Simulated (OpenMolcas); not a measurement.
Single-point calculation, with input and output: NF3 (part 1 of 2)

System: NF3.
Method: HF/ANO-L-VDZP, RHF (OpenMolcas 26.06).

The geometry comes from this level: PBE0-D4/def2-TZVP.

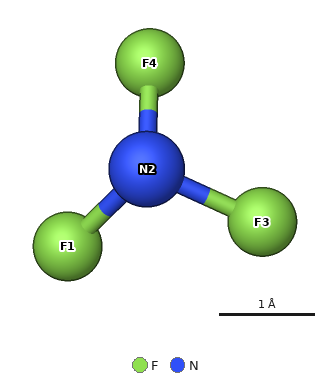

**Figure 1.** The structure (ball-and-stick view, seen at a tilt; atoms are numbered from 1 in the order of the input). Bond lengths as drawn: F–N 1.36 Å.

**Input**
```
&GATEWAY
 Coord = geom.xyz
 Basis = ANO-L-VDZP
 Group = NoSym
 RICD

&SEWARD

&SCF
 PrOrbitals = 1
```

**File geom.xyz**
```
4

F      0.614010     0.000340     1.066930
N      0.353420    -0.074150    -0.266250
F     -0.636280    -1.006490    -0.312240
F     -0.331150     1.080310    -0.488440
```

Run on 1 thread of AMD EPYC (Zen 3), 192 GiB of memory available, shared host.

Command:
```bash
export MOLCAS_MEM=1860
pymolcas step1.inp > step1.log
```

**The program's output**
```
--- Start Module: gateway ---

                                              &GATEWAY

                       available to each process: 1.9 GB of memory, 1 thread

++    Symmetry information:
      ---------------------

                    Character Table for C1

                             E
                    a        1  x, y, xy, Rz, z, xz, Ry, yz, Rx, I
--

++    Basis set information:
      ----------------------

      Basis set label: F.ANO-L...3S2P1D.

      Electronic valence basis set:
      ------------------
      Associated Effective Charge   9.000000 au
      Associated Actual Charge      9.000000 au
      Nuclear Model: Point charge

      Shell  nPrim  nBasis  Cartesian Spherical Contaminant
         s      14       3        X
         p       9       2        X
         d       4       1                 X

      Basis set label: N.ANO-L...3S2P1D.

      Electronic valence basis set:
      ------------------
      Associated Effective Charge   7.000000 au
      Associated Actual Charge      7.000000 au
      Nuclear Model: Point charge

      Shell  nPrim  nBasis  Cartesian Spherical Contaminant
         s      14       3        X
         p       9       2        X
         d       4       1                 X

      Basis set label: F.ANO-L...3S2P1D.

      Electronic valence basis set:
      ------------------
      Associated Effective Charge   9.000000 au
      Associated Actual Charge      9.000000 au
      Nuclear Model: Point charge

      Shell  nPrim  nBasis  Cartesian Spherical Contaminant
         s      14       3        X
         p       9       2        X
         d       4       1                 X
--

++    Molecular structure info:
      -------------------------

                    ************************************************
                    **** Cartesian Coordinates / bohr, angstrom ****
                    ************************************************

     Center  Label                x              y              z                     x              y              z
        1      F1               1.160311       0.000643       2.016205              0.614010       0.000340       1.066930
        2      N2               0.667867      -0.140123      -0.503140              0.353420      -0.074150      -0.266250
        3      F3              -1.202395      -1.901990      -0.590048             -0.636280      -1.006490      -0.312240
        4      F4              -0.625783       2.041490      -0.923018             -0.331150       1.080310      -0.488440

                    ***************************************
                    *    InterNuclear Distances / bohr    *
                    ***************************************

               1 F1            2 N2            3 F3            4 F4
    1 F1       0.000000
    2 N2       2.570878        0.000000
    3 F3       3.999368        2.570916        0.000000
    4 F4       3.999278        2.570849        3.999299        0.000000

                    *******************************************
                    *    InterNuclear Distances / angstrom    *
                    *******************************************

               1 F1            2 N2            3 F3            4 F4
    1 F1       0.000000
    2 N2       1.360450        0.000000
    3 F3       2.116375        1.360470        0.000000
    4 F4       2.116327        1.360435        2.116338        0.000000

                    **************************************
                    *    Valence Bond Angles / degree    *
                    **************************************
                          Atom centers                 Phi
                      1 F1       2 N2       3 F3       102.12
                      1 F1       2 N2       4 F4       102.12
                      3 F3       2 N2       4 F4       102.12
--

            Nuclear Potential Energy            134.27605955 au

--- Stop Module: gateway /rc=_RC_ALL_IS_WELL_ ---

--- Start Module: seward ---

                                              &SEWARD

                       available to each process: 1.9 GB of memory, 1 thread

               SEWARD will generate:
                  Multipole Moment integrals up to order  2
                  Kinetic Energy integrals
                  Nuclear Attraction integrals (point charge)
                  One-Electron Hamiltonian integrals
                  Velocity integrals
                  Orbital angular momentum around ( -0.0470   0.0099   0.0354 )
                  Velocity quadrupole around ( -0.0470   0.0099   0.0354 )
                  RI decomposed two-electron repulsion integrals stored Cholesky style
                   - acCD auxiliary basis
                   - CD Threshold:   1.00E-04

                   Integrals are discarded if absolute value <: 1.00E-14
                   Integral cutoff threshold is set to       <: 1.00E-16

            Nuclear Potential Energy            134.27605955 au

      Basis set specifications :
      Symmetry species         a
      Basis functions           56

--- Stop Module: seward /rc=_RC_ALL_IS_WELL_ ---
--- Module seward spent 1 second ---

--- Start Module: scf ---

                                                &SCF

                       available to each process: 1.9 GB of memory, 1 thread

++    Input section:
      --------------

      Header of the integral files:

      Cartesian coordinates in angstrom:
      -----------------------------------------------------
      No.  Label        X            Y            Z
      -----------------------------------------------------
       1   F1         0.61401000   0.00034000   1.06693000
       2   N2         0.35342000  -0.07415000  -0.26625000
       3   F3        -0.63628000  -1.00649000  -0.31224000
       4   F4        -0.33115000   1.08031000  -0.48844000
      -----------------------------------------------------
      Nuclear repulsion energy =  134.27605955
--

++    Orbital specifications:
      -----------------------

      Symmetry species               1
                                     a
      Frozen orbitals                0
      Occupied orbitals             17
      Secondary orbitals            39
      Deleted orbitals               0
      Total number of orbitals      56
      Number of basis functions     56
--

      Molecular charge                           0.000

++    Optimization specifications:
      ----------------------------

      SCF Algorithm: LK-RI/DF
      LK screening threshold:                     4.50E-02
      Local-Exchange (LK) algorithm.
       - the density matrix is decomposed
      The actual AO density is used
      Number of density matrices in core                 5
      Maximum number of NDDO SCF iterations            400
      Maximum number of HF SCF iterations              400
      Threshold for SCF energy change             1.00E-09
      Threshold for density matrix                1.00E-04
      Threshold for Fock matrix                   1.50E-04
      Threshold for linear dependence             1.00E-09
      Threshold at which DIIS is turned on        1.50E-01
      Maximum depth in the DIIS procedure                5
      Maximum depth in the BFGS Hessian update          30
      Threshold at which QNR/C2DIIS is turned on  7.50E-02
      Threshold for Norm(delta) (QNR/C2DIIS)      1.00E-03
      All orbitals punched on: SCFORB
--

      Input vectors read from INPORB
      Orbital file label: *Guess orbitals

++ Convergence information
                                   SCF        iterations: Energy and convergence statistics

Iter     Tot. SCF        One-elec.       Two-elec.     Energy      Max Dij or  Max Fij      DNorm      TNorm      AccCon     Time
         Energy          Energy          Energy        Change      Delta Norm                                                in Sec.
   1  -352.183275213  -755.018394829   268.559060068   0.00E+00    2.88E-01*   1.94E-01*    8.69E+00   1.14E+02   None         0.
   2  -352.538199001  -757.627579754   270.813321205  -3.55E-01*   1.85E-01*   1.49E-01*    8.82E+00   1.15E+02   EDIIS        0.
   3  -352.608717928  -758.235802318   271.351024841  -7.05E-02*   4.58E-02*   5.57E-02*    8.82E+00   1.15E+02   EDIIS        0.
   4  -352.662989470  -757.204391186   270.265342167  -5.43E-02*   1.36E-02*   1.29E-02*    8.84E+00   1.14E+02   c2DIIS       0.
   5  -352.668767625  -757.678140313   270.733313140  -5.78E-03*   6.06E-03*   2.44E-03*    8.83E+00   1.15E+02   QNRc2DIIS    0.
   6  -352.668871930  -757.600756405   270.655824927  -1.04E-04*   4.49E-03*   1.12E-03*    8.83E+00   1.14E+02   QNRc2DIIS    0.
   7  -352.668895858  -757.631718750   270.686763344  -2.39E-05*   6.70E-04    3.20E-04*    8.83E+00   1.14E+02   QNRc2DIIS    0.
   8  -352.668896700  -757.630782894   270.685826646  -8.42E-07*   2.31E-04    1.48E-04     8.83E+00   1.14E+02   QNRc2DIIS    0.
   9  -352.668896929  -757.629893097   270.684936620  -2.29E-07*   6.82E-05    2.00E-05     8.83E+00   1.14E+02   QNRc2DIIS    0.
  10  -352.668896937  -757.630292594   270.685336108  -8.59E-09*   1.51E-05    4.84E-06     8.83E+00   1.14E+02   QNRc2DIIS    0.
  11  -352.668896938  -757.630281222   270.685324736  -3.90E-10    3.34E-06    7.42E-07     8.83E+00   1.14E+02   QNRc2DIIS    0.

       Convergence after  11 Iterations
--

 *****************************************************************************************************************************
 *                                             SCF/KS-DFT Program, Final results                                             *
 *                                                       Final Results                                                       *
 *****************************************************************************************************************************

::    Total SCF energy                               -352.6688969378
      One-electron energy                            -757.6302812220
      Two-electron energy                             270.6853247357
      Nuclear repulsion energy                        134.2760595485
      Kinetic energy (interpolated)                   353.0602252451
      Virial theorem                                    0.9988916103
      Total spin, S(S+1)                                0.0000000000
      Total spin, S                                     0.0000000000
      Max non-diagonal density matrix element           0.0000023204
      Max non-diagonal Fock matrix element              0.0000005243

      All orbitals with orbital energies smaller than  E(LUMO)+0.5 are printed

++    Molecular orbitals:
      -------------------

      Title: SCF orbitals

      Molecular orbitals for symmetry species 1: a

          Orbital            1         2         3         4         5         6         7         8         9        10
          Energy          -26.3837  -26.3837  -26.3836  -15.9076   -1.8168   -1.6736   -1.6736   -1.1346   -0.8700   -0.8700
          Occ. No.          2.0000    2.0000    2.0000    2.0000    2.0000    2.0000    2.0000    2.0000    2.0000    2.0000

        1 F1     1s        -0.5990   -0.5769    0.5552   -0.0001   -0.0066    0.0047    0.0034    0.0122   -0.0141   -0.0046
        2 F1     2s        -0.0001   -0.0001    0.0001   -0.0004    0.4475   -0.6167   -0.4519    0.3692   -0.2437   -0.0796
        3 F1     3s         0.0002    0.0002   -0.0001   -0.0005   -0.0036    0.0006    0.0004    0.0245   -0.0250   -0.0082
        4 F1     2px        0.0000    0.0000   -0.0001    0.0001   -0.0233    0.0082    0.0034    0.0500   -0.0005   -0.0624
        5 F1     3px       -0.0001   -0.0001    0.0000    0.0001    0.0041    0.0008    0.0015   -0.0054    0.0020    0.0029
        6 F1     2py        0.0000   -0.0000   -0.0000   -0.0000   -0.0027    0.0113   -0.0093    0.0140    0.0904   -0.3960
        7 F1     3py        0.0000   -0.0001    0.0000    0.0000    0.0005   -0.0035    0.0039   -0.0013   -0.0038    0.0141
        8 F1     2pz        0.0003    0.0003   -0.0002    0.0001   -0.0724    0.0457    0.0350    0.2528   -0.4611   -0.1148
        9 F1     3pz       -0.0004   -0.0004    0.0004    0.0005    0.0127   -0.0029   -0.0026   -0.0242    0.0130    0.0030
       10 F1     3d2-      -0.0000    0.0000   -0.0000   -0.0000    0.0003    0.0001   -0.0006   -0.0003   -0.0003    0.0025
       11 F1     3d1-      -0.0000    0.0000   -0.0000    0.0000    0.0009   -0.0010    0.0001   -0.0016   -0.0018    0.0134
       12 F1     3d0        0.0001    0.0001   -0.0001   -0.0001    0.0101   -0.0068   -0.0051   -0.0166    0.0212    0.0049
       13 F1     3d1+       0.0000    0.0000   -0.0000   -0.0002    0.0045   -0.0029   -0.0020   -0.0059    0.0042    0.0032
       14 F1     3d2+      -0.0000    0.0000    0.0000   -0.0001    0.0004    0.0001   -0.0002   -0.0007   -0.0002   -0.0005
       15 N2     1s         0.0000   -0.0000    0.0001    1.0003   -0.0275    0.0000   -0.0000    0.0080   -0.0000    0.0000
       16 N2     2s         0.0000   -0.0000    0.0005    0.0025    0.3117   -0.0000    0.0000   -0.6801   -0.0000    0.0000
       17 N2     3s         0.0000   -0.0000    0.0001    0.0010   -0.0461    0.0000   -0.0000    0.0422   -0.0000    0.0000
       18 N2     2px       -0.0000   -0.0000   -0.0000   -0.0017   -0.0751   -0.0596   -0.0705    0.0170    0.2491    0.0199
       19 N2     3px        0.0001    0.0001    0.0001    0.0008    0.0227    0.0129    0.0152   -0.0065   -0.0474   -0.0038
       20 N2     2py        0.0000   -0.0000   -0.0000    0.0004    0.0158    0.0898   -0.1175   -0.0036    0.1166   -0.3828
       21 N2     3py       -0.0001    0.0001   -0.0000   -0.0002   -0.0048   -0.0193    0.0253    0.0014   -0.0222    0.0728
       22 N2     2pz       -0.0000   -0.0000    0.0000    0.0013    0.0565   -0.1042   -0.0609   -0.0128    0.2982    0.1330
       23 N2     3pz        0.0001    0.0001   -0.0001   -0.0006   -0.0171    0.0225    0.0131    0.0049   -0.0567   -0.0253
       24 N2     3d2-       0.0000   -0.0001   -0.0000   -0.0001    0.0009   -0.0222    0.0303   -0.0005   -0.0090    0.0417
       25 N2     3d1-       0.0000    0.0000   -0.0000    0.0000   -0.0007   -0.0046   -0.0028    0.0004    0.0129   -0.0185
       26 N2     3d0        0.0001    0.0000    0.0000    0.0000   -0.0001   -0.0313   -0.0229    0.0001    0.0424    0.0173
       27 N2     3d1+      -0.0000    0.0000    0.0000   -0.0002    0.0033   -0.0004   -0.0043   -0.0019   -0.0068   -0.0095
       28 N2     3d2+       0.0000   -0.0000   -0.0000    0.0001   -0.0021   -0.0071    0.0087    0.0012   -0.0213    0.0085
       29 F3     1s        -0.1232    0.7516    0.6480   -0.0001   -0.0066    0.0006   -0.0058    0.0122    0.0111   -0.0099
       30 F3     2s        -0.0000    0.0001    0.0001   -0.0004    0.4475   -0.0830    0.7601    0.3692    0.1908   -0.1712
       31 F3     3s         0.0000   -0.0003   -0.0001   -0.0005   -0.0036    0.0001   -0.0007    0.0245    0.0196   -0.0175
       32 F3     2px       -0.0001    0.0003    0.0002   -0.0001    0.0502   -0.0111    0.0428   -0.1875   -0.1603    0.3900
       33 F3     3px        0.0000   -0.0003   -0.0003   -0.0004   -0.0088    0.0028   -0.0035    0.0177    0.0029   -0.0115
       34 F3     2py       -0.0000    0.0002    0.0002   -0.0002    0.0565    0.0031    0.0391   -0.1772   -0.3517    0.0343
       35 F3     3py        0.0001   -0.0004   -0.0003   -0.0003   -0.0099   -0.0026   -0.0015    0.0173    0.0120   -0.0007
       36 F3     2pz       -0.0000   -0.0000    0.0000   -0.0001    0.0087   -0.0105   -0.0010   -0.0091    0.2259    0.2023
       37 F3     3pz       -0.0000   -0.0001    0.0000    0.0000   -0.0015    0.0037    0.0018    0.0013   -0.0068   -0.0085
       38 F3     3d2-       0.0000   -0.0001   -0.0001   -0.0001    0.0096   -0.0005    0.0080   -0.0153   -0.0149    0.0121
       39 F3     3d1-      -0.0000   -0.0000    0.0000   -0.0001    0.0008   -0.0003    0.0004   -0.0009    0.0050    0.0045
       40 F3     3d0       -0.0000    0.0001    0.0001    0.0001   -0.0055    0.0010   -0.0045    0.0088    0.0086   -0.0071
       41 F3     3d1+      -0.0000   -0.0000   -0.0000   -0.0001    0.0010   -0.0005    0.0008   -0.0007    0.0050    0.0057
       42 F3     3d2+      -0.0000   -0.0000   -0.0000    0.0001   -0.0001   -0.0004    0.0000   -0.0008    0.0040    0.0089
       43 F4     1s         0.7912   -0.3198    0.5213   -0.0001   -0.0066   -0.0053    0.0023    0.0122    0.0031    0.0145
       44 F4     2s         0.0001   -0.0001    0.0001   -0.0004    0.4476    0.6997   -0.3081    0.3692    0.0529    0.2508
```

Run time: the OpenMolcas run behind this (4 atoms in its input) needed 3.9 s on one thread of AMD EPYC 7R43 (Zen 3). The machine was shared with other jobs, which can slow a run.
